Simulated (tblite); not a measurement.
CH₁₄OSi₅: geometry relaxation (part 1 of 4)

System: CH₁₄OSi₅.
Method: GFN2-xTB geometry optimisation, gas phase (tblite 0.8.0).

It belongs to a series of runs on one base structure; here: constitutional isomer.

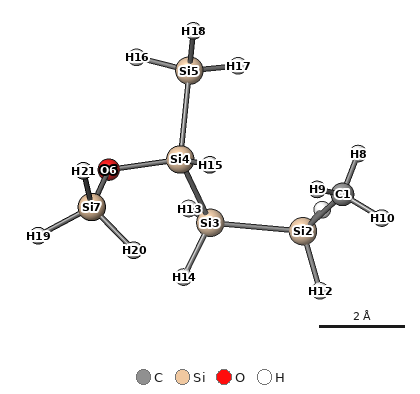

*The starting structure (ball-and-stick view, seen at a tilt; atoms are numbered from 1 in the order of the input).*

Bond lengths as drawn: C–H 1.10 to 1.13 Å, C–Si 1.84 Å, H–Si 1.46 to 1.49 Å, O–Si 1.71 to 1.73 Å and Si–Si 2.21 to 2.26 Å.

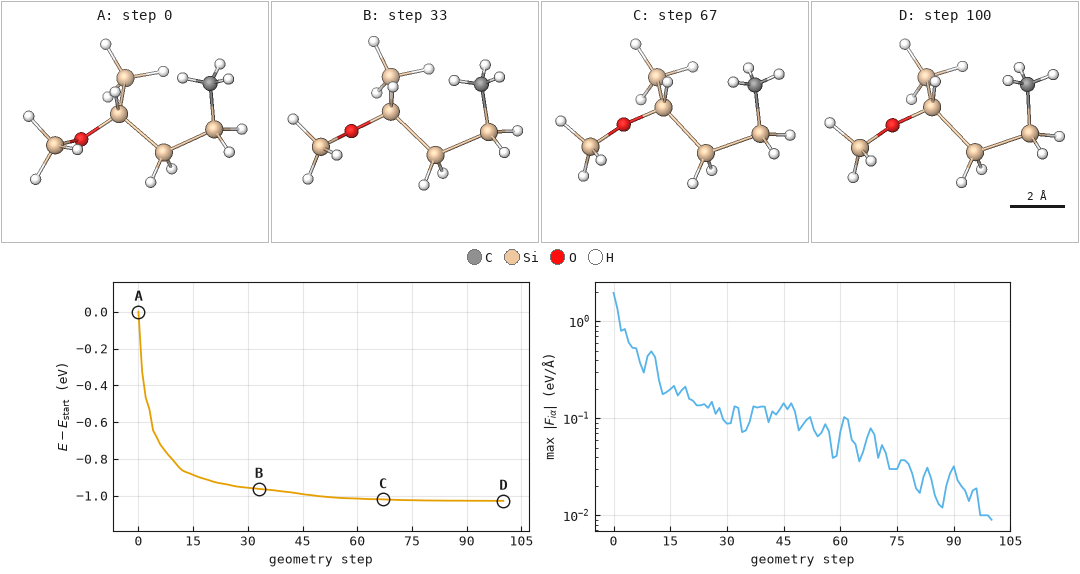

*Frames of the relaxation (ball-and-stick view, seen at a tilt) above the curves, on which the letters mark them (steps are counted from 0).*

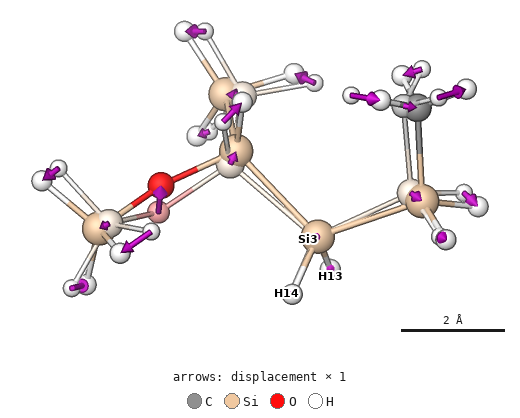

*Start (faint) and end (solid) with the displacements as pink arrows, at true length (ball-and-stick view, seen at a tilt). The two geometries are laid on each other by the best rigid fit.*

The energy falls by 1.028 eV in 100 geometry steps. Largest force component: 2 eV/Å at the start, 0.009 eV/Å at the end. The largest moves after the best rigid fit, 0.85 Å, are those of O6 and H19. By element the largest moves are O 0.85 Å, H 0.85 Å, Si 0.36 Å, C 0.27 Å. Among the contacts that change: Si3–Si4 2.210 → 2.330 Å, Si2–Si3 2.215 → 2.321 Å, O6–Si7 1.713 → 1.611 Å, Si4–O6 1.726 → 1.637 Å. Among the angles that change: Si4–O6–Si7 112.1° → 162.5°, O6–Si4–H15 112.7° → 102.7°, Si3–Si4–Si5 112.6° → 120.4°. (Atoms are counted from 1 in the order of the input.)

The input that produced these results follows, with the program's output.

**The input**
```
{"job": {"kind": "relax", "xc": "GFN2-xTB", "basis": "xTB"}, "charge": 0, "multiplicity": 1}
C     -2.896200     0.897500    -0.120600
Si    -2.552400    -0.895800    -0.332100
Si    -0.405100    -1.438900    -0.364700
Si     0.977100     0.180600     0.226600
Si     1.023400     0.509800     2.459800
O      2.564200    -0.368800    -0.169200
Si     3.129800     0.299100    -1.641200
H     -3.147700     1.092600     0.950900
H     -2.061000     1.509600    -0.486800
H     -3.817900     1.212600    -0.689200
H     -3.225800    -1.630700     0.769700
H     -3.228400    -1.343400    -1.561200
H     -0.208500    -2.596600     0.534700
H      0.012700    -1.897300    -1.712100
H      0.632800     1.431000    -0.439500
H      2.077800    -0.380100     2.994000
H     -0.278700     0.208000     3.054200
H      1.436700     1.891500     2.765100
H      4.099300    -0.675100    -2.181200
H      2.042000     0.423200    -2.605100
H      3.816900     1.588100    -1.452500
```

The first line tells a small driver script what to run in tblite; the rest is the geometry in Å.

Launched with:
```bash
OMP_NUM_THREADS=1 python <driver script> task.json out
```

**Output**
```
step      E/eV     max force
  0    -599.39418    2.897
  1    -599.71816    1.936
  2    -599.86191    0.909
  3    -599.92333    0.942
  4    -600.03838    0.624
  5    -600.07600    0.581
  6    -600.11626    0.547
  7    -600.14258    0.384
  8    -600.16788    0.377
  9    -600.19016    0.466
 10    -600.21297    0.506
 11    -600.23715    0.450
 12    -600.25611    0.257
 13    -600.26548    0.205
 14    -600.27246    0.206
 15    -600.28104    0.220
 16    -600.28901    0.225
 17    -600.29584    0.214
 18    -600.30174    0.202
 19    -600.30769    0.234
 20    -600.31431    0.246
 21    -600.32043    0.184
 22    -600.32481    0.143
 23    -600.32816    0.151
 24    -600.33162    0.160
 25    -600.33580    0.155
 26    -600.34036    0.182
 27    -600.34409    0.140
 28    -600.34663    0.137
 29    -600.34873    0.120
 30    -600.35076    0.125
 31    -600.35273    0.091
 32    -600.35474    0.139
 33    -600.35681    0.143
 34    -600.35877    0.089
 35    -600.36054    0.093
 36    -600.36228    0.098
 37    -600.36423    0.148
 38    -600.36667    0.145
 39    -600.36941    0.150
 40    -600.37190    0.137
 41    -600.37400    0.118
 42    -600.37624    0.152
 43    -600.37907    0.132
 44    -600.38230    0.158
 45    -600.38547    0.163
 46    -600.38818    0.144
 47    -600.39003    0.157
 48    -600.39266    0.129
 49    -600.39528    0.084
 50    -600.39732    0.105
 51    -600.39922    0.100
 52    -600.40097    0.108
 53    -600.40278    0.096
 54    -600.40422    0.091
 55    -600.40546    0.090
 56    -600.40662    0.099
 57    -600.40749    0.077
 58    -600.40814    0.051
 59    -600.40866    0.050
 60    -600.40933    0.074
 61    -600.41028    0.103
 62    -600.41144    0.106
 63    -600.41231    0.083
 64    -600.41274    0.055
 65    -600.41297    0.038
 66    -600.41327    0.048
 67    -600.41387    0.073
 68    -600.41462    0.083
 69    -600.41534    0.069
 70    -600.41616    0.057
 71    -600.41682    0.065
 72    -600.41746    0.053
 73    -600.41791    0.035
 74    -600.41816    0.037
 75    -600.41843    0.039
 76    -600.41876    0.041
 77    -600.41918    0.043
 78    -600.41959    0.046
 79    -600.41986    0.028
 80    -600.42000    0.022
 81    -600.42011    0.021
 82    -600.42026    0.031
 83    -600.42046    0.041
 84    -600.42069    0.032
 85    -600.42083    0.019
 86    -600.42087    0.014
 87    -600.42090    0.014
 88    -600.42096    0.024
 89    -600.42106    0.029
 90    -600.42122    0.036
 91    -600.42136    0.027
 92    -600.42143    0.020
 93    -600.42147    0.018
 94    -600.42152    0.016
 95    -600.42159    0.022
 96    -600.42167    0.020
 97    -600.42172    0.012
 98    -600.42176    0.012
 99    -600.42178    0.011
100    -600.42180    0.009
```

**Trajectory as extended XYZ (Å, eV, eV/Å), 39 of the 101 frames kept, from step=0 to step=100**
```
21
Properties=species:S:1:pos:R:3:forces:R:3 step=0 energy=-599.39418
C    -2.8962    0.8975   -0.1206   -1.3440   1.6460   0.2100
Si   -2.5524   -0.8958   -0.3321   -1.4410  -1.4410  -0.1280
Si   -0.4051   -1.4389   -0.3647    0.7020  -1.5810  -0.7610
Si    0.9771    0.1806    0.2266    1.8780   0.0440   0.4870
Si    1.0234    0.5098    2.4598    0.7930   0.1360   0.3990
O     2.5642   -0.3688   -0.1692   -0.9800   1.9650  -1.8900
Si    3.1298    0.2991   -1.6412    0.4930  -1.0930   1.0210
H    -3.1477    1.0926    0.9509    0.5520   0.2210  -0.9080
H    -2.0610    1.5096   -0.4868   -0.4300  -0.0040   0.4610
H    -3.8179    1.2126   -0.6892    0.9670  -0.2550   0.5190
H    -3.2258   -1.6307    0.7697   -0.0100   0.1410  -0.2090
H    -3.2284   -1.3434   -1.5612   -0.0590  -0.0130   0.0380
H    -0.2085   -2.5966    0.5347    0.0120   0.0000  -0.1470
H     0.0127   -1.8973   -1.7121   -0.1580  -0.1820   0.1120
H     0.6328    1.4310   -0.4395    0.1010   0.3430  -0.2760
H     2.0778   -0.3801    2.9940   -0.3170   0.1890   0.1970
H    -0.2787    0.2080    3.0542    0.0400   0.0430   0.0820
H     1.4367    1.8915    2.7651   -0.1610  -0.1310   0.2250
H     4.0993   -0.6751   -2.1812   -0.2620   0.1170   0.3160
H     2.0420    0.4232   -2.6051   -0.0790   0.0550   0.0640
H     3.8169    1.5881   -1.4525   -0.2990  -0.2010   0.1870
21
Properties=species:S:1:pos:R:3:forces:R:3 step=3 energy=-599.92333
C    -2.9265    0.9255   -0.1179    0.1320  -0.4440  -0.0640
Si   -2.6012   -0.9341   -0.3365    0.1740   0.0470  -0.0780
Si   -0.3794   -1.4891   -0.3921   -0.0700   0.1560   0.0220
Si    1.0321    0.1835    0.2463   -0.6030   0.1300   0.0830
Si    1.0566    0.5179    2.4807    0.0860   0.0660   0.0970
O     2.5250   -0.2780   -0.2512    0.0150   0.2810  -0.0500
Si    3.1542    0.2701   -1.6284    0.1780   0.4030  -0.8330
H    -3.1239    1.1151    0.9254    0.0930   0.3120   0.1610
H    -2.0833    1.5133   -0.4616   -0.0350   0.1190   0.1280
H    -3.7978    1.2146   -0.6788   -0.2410   0.2110  -0.1250
H    -3.2366   -1.6313    0.7690   -0.2800  -0.1300   0.1450
H    -3.2420   -1.3495   -1.5710   -0.2870  -0.1230  -0.2170
H    -0.2050   -2.6083    0.5309    0.0820  -0.2890  -0.0110
H     0.0086   -1.9174   -1.7219    0.0370  -0.3760  -0.3460
H     0.6422    1.4409   -0.4495    0.1350  -0.0660   0.0210
H     2.0674   -0.3756    3.0144    0.0860  -0.0980   0.4250
H    -0.2678    0.2123    3.0551    0.2500   0.0730  -0.0420
H     1.4292    1.8905    2.7832   -0.0210   0.1710   0.3180
H     4.0924   -0.6800   -2.1632    0.1950  -0.3810   0.1260
H     2.0487    0.4246   -2.5934    0.1720   0.0070   0.0860
H     3.7981    1.5718   -1.4400   -0.0970  -0.0700   0.1530
21
Properties=species:S:1:pos:R:3:forces:R:3 step=5 energy=-600.07600
C    -2.9338    0.9073   -0.1206   -0.0600   0.1310   0.0500
Si   -2.6171   -0.9553   -0.3463    0.1280  -0.0680  -0.0560
Si   -0.3701   -1.5081   -0.4085   -0.1620   0.0290  -0.0340
Si    1.0147    0.1958    0.2636   -0.3200  -0.0220  -0.2010
Si    1.0865    0.5289    2.5027    0.1070   0.0120  -0.0210
O     2.5014   -0.1945   -0.3080    0.0760  -0.0320   0.2180
Si    3.1840    0.2833   -1.6891   -0.0400  -0.0200  -0.0370
H    -3.1014    1.1555    0.9227   -0.0890  -0.0520   0.0490
H    -2.1003    1.5249   -0.4355    0.1150  -0.0600  -0.1530
H    -3.8059    1.2339   -0.6824    0.0140  -0.0170   0.0790
H    -3.2685   -1.6426    0.7798   -0.1180   0.0080  -0.1170
H    -3.2764   -1.3642   -1.5951   -0.1330  -0.0190   0.0830
H    -0.1953   -2.6410    0.5258    0.0520  -0.0670  -0.1870
H     0.0088   -1.9641   -1.7569   -0.0350  -0.2020   0.0470
H     0.6592    1.4422   -0.4538   -0.0600   0.0490   0.0460
H     2.0688   -0.3812    3.0667    0.0920  -0.0360   0.3490
H    -0.2389    0.2215    3.0525    0.0820   0.0360   0.0410
H     1.4229    1.9058    2.8246    0.0370   0.1600   0.2910
H     4.1067   -0.7189   -2.1405    0.2370  -0.3530   0.0420
H     2.0648    0.4271   -2.5840   -0.2160   0.0840  -0.5330
H     3.7809    1.5608   -1.4181    0.2940   0.4400   0.0450
21
Properties=species:S:1:pos:R:3:forces:R:3 step=8 energy=-600.16788
C    -2.9380    0.9089   -0.1165    0.0720   0.0150   0.0010
Si   -2.6220   -0.9687   -0.3567   -0.2160   0.1480   0.0340
Si   -0.3821   -1.5231   -0.4265   -0.0200  -0.1200  -0.0850
Si    0.9804    0.1990    0.2528    0.2700  -0.0240   0.0350
Si    1.1227    0.5385    2.5134    0.1020   0.0240  -0.0160
O     2.4918   -0.1429   -0.3239   -0.0490   0.0150  -0.0850
Si    3.1983    0.2911   -1.7237   -0.0400   0.0290   0.1630
H    -3.0999    1.1708    0.9266   -0.0590  -0.1460  -0.0090
H    -2.0989    1.5211   -0.4397    0.0280  -0.1140  -0.1220
H    -3.8102    1.2429   -0.6746    0.0330  -0.0570   0.0670
H    -3.3017   -1.6472    0.7673   -0.0140   0.0470  -0.1810
H    -3.3139   -1.3749   -1.5965   -0.0390   0.0310   0.1450
H    -0.1828   -2.6679    0.4960    0.0160   0.0190  -0.1770
H     0.0027   -2.0184   -1.7688   -0.0700  -0.0860   0.1340
H     0.6577    1.4534   -0.4522   -0.1760   0.1170   0.0110
H     2.0777   -0.3838    3.1420   -0.0540   0.1640   0.1090
H    -0.2102    0.2321    3.0571    0.0770   0.0320   0.0360
H     1.4236    1.9287    2.8871    0.0340  -0.1390   0.1260
H     4.1342   -0.7753   -2.1154   -0.2380   0.2280   0.1830
H     2.0590    0.4382   -2.6425    0.2960   0.0080  -0.1630
H     3.8027    1.5943   -1.4056    0.0470  -0.1910  -0.2070
21
Properties=species:S:1:pos:R:3:forces:R:3 step=11 energy=-600.23715
C    -2.9324    0.9135   -0.1128   -0.0090  -0.1260  -0.0490
Si   -2.6472   -0.9568   -0.3615    0.1630  -0.0240  -0.0350
Si   -0.4011   -1.5410   -0.4487    0.0020   0.2760   0.1170
Si    0.9799    0.1994    0.2460   -0.1350   0.1000   0.1220
Si    1.1634    0.5486    2.5180   -0.1080  -0.0160   0.0460
O     2.4834   -0.1105   -0.3394    0.0080  -0.0460  -0.0650
Si    3.1999    0.3043   -1.7300   -0.0290   0.1100  -0.2160
H    -3.1087    1.1563    0.9305    0.1330  -0.0040   0.0120
H    -2.0888    1.4992   -0.4665   -0.0170   0.0150   0.0580
H    -3.8095    1.2407   -0.6578   -0.0730   0.0510  -0.0710
H    -3.3335   -1.6447    0.7295   -0.1080  -0.0660   0.1050
H    -3.3527   -1.3778   -1.5743   -0.0990   0.0200  -0.0920
H    -0.1700   -2.6885    0.4427   -0.0150  -0.0920   0.0360
H    -0.0135   -2.0778   -1.7585   -0.0280  -0.0560  -0.1340
H     0.6253    1.4772   -0.4443   -0.0930  -0.1320   0.1320
H     2.0793   -0.3589    3.2225    0.0090   0.1290  -0.0150
H    -0.1737    0.2462    3.0662    0.0720   0.0180  -0.0320
H     1.4327    1.9264    2.9597    0.0830  -0.1100   0.0020
H     4.1209   -0.7872   -2.0663   -0.1660   0.1750   0.1190
H     2.1024    0.4495   -2.7236    0.4270  -0.0170   0.1410
H     3.8351    1.5988   -1.4317   -0.0160  -0.2050  -0.1820
21
Properties=species:S:1:pos:R:3:forces:R:3 step=13 energy=-600.26548
C    -2.9324    0.9094   -0.1145   -0.0570  -0.0330  -0.0420
Si   -2.6542   -0.9561   -0.3658    0.0980  -0.1770  -0.0300
Si   -0.4061   -1.5373   -0.4541    0.0860   0.1060   0.0630
Si    0.9785    0.2060    0.2530   -0.1090   0.0340   0.0310
Si    1.1779    0.5529    2.5245   -0.0720  -0.0190   0.0250
O     2.4752   -0.0915   -0.3573   -0.0810  -0.0260   0.0190
Si    3.2011    0.3151   -1.7437   -0.0200  -0.0090   0.0320
H    -3.1019    1.1509    0.9309    0.1400   0.0030  -0.0080
H    -2.0875    1.4905   -0.4727   -0.0220   0.0370   0.0630
H    -3.8122    1.2430   -0.6541   -0.0330   0.0360  -0.0480
H    -3.3550   -1.6475    0.7187   -0.0510  -0.0340   0.0850
H    -3.3771   -1.3778   -1.5706   -0.0530   0.0380  -0.0890
H    -0.1654   -2.7035    0.4205   -0.0490   0.0090   0.0370
H    -0.0235   -2.1084   -1.7621   -0.0650   0.0720  -0.0290
H     0.6046    1.4805   -0.4329   -0.0840  -0.1160   0.1340
H     2.0796   -0.3384    3.2584    0.0780   0.0430  -0.0320
H    -0.1528    0.2537    3.0686   -0.0800  -0.0210   0.0030
H     1.4418    1.9174    2.9933    0.1030   0.0070  -0.0240
H     4.1030   -0.7808   -2.0348    0.0770  -0.0920   0.0120
H     2.1505    0.4536   -2.7506    0.0790   0.0310  -0.1060
H     3.8470    1.5851   -1.4552    0.1160   0.1120  -0.0980
21
Properties=species:S:1:pos:R:3:forces:R:3 step=16 energy=-600.28901
C    -2.9369    0.8995   -0.1219    0.0470  -0.0220   0.0010
Si   -2.6508   -0.9765   -0.3719   -0.1970   0.0300   0.0140
Si   -0.3975   -1.5238   -0.4496   -0.0210  -0.2160  -0.0580
Si    0.9663    0.2125    0.2648    0.0880  -0.0960   0.0780
Si    1.1772    0.5535    2.5336    0.0240   0.0200   0.0790
O     2.4567   -0.0841   -0.3662   -0.0680   0.0830  -0.0410
Si    3.2023    0.3213   -1.7442    0.1210  -0.0400   0.0770
H    -3.0779    1.1440    0.9289    0.0100  -0.0550  -0.0570
H    -2.0905    1.4878   -0.4700   -0.0370  -0.0330  -0.0340
H    -3.8179    1.2480   -0.6570    0.0610  -0.0500   0.0630
H    -3.3747   -1.6532    0.7208    0.0610   0.0240  -0.0530
H    -3.3996   -1.3710   -1.5788    0.0460   0.0280   0.0140
H    -0.1703   -2.7096    0.4102   -0.0360   0.0790   0.0300
H    -0.0414   -2.1146   -1.7654   -0.0530   0.1580   0.0640
H     0.5736    1.4693   -0.4055   -0.1180   0.1020   0.0110
H     2.0917   -0.3166    3.2759    0.0610  -0.0220  -0.0500
H    -0.1527    0.2552    3.0716   -0.1160  -0.0250   0.0410
H     1.4646    1.9105    3.0109    0.0540   0.0370  -0.0530
H     4.0993   -0.7864   -2.0098    0.0760  -0.0900   0.0250
H     2.1967    0.4615   -2.7879   -0.0510   0.0340  -0.1210
H     3.8728    1.5895   -1.4892    0.0490   0.0530  -0.0270
```

Cost: the GFN2-xTB geometry optimisation behind this (21 atoms in its input) took 5 s of wall time on one thread of Intel Xeon at 2.5 GHz, with a peak memory of 0.18 GiB. The host was shared with other jobs.
